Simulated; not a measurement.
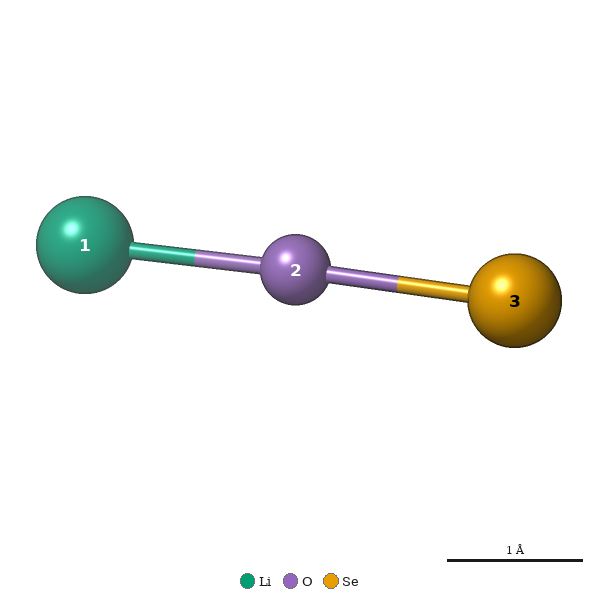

The picture comes from a calculation with the program.

Orthographic view. Atoms fade into the background with distance from the viewer. State: neutral, doublet. Geometry: atoms displaced at random (about 0.02 Å) from a stationary point of PBE0-D4.

Give the geometry as a Z-matrix, atoms in numerical order, with these reference atoms: 2 to 1; 3 to 2, 1.

```
Li 
O    1   1.630
Se   2   1.709   1   178.4
```

The PBE-D4/def2-TZVPP run behind this (3 atoms in its input) took 6.5 s on 2 threads (processor not recorded). The program was a development build.
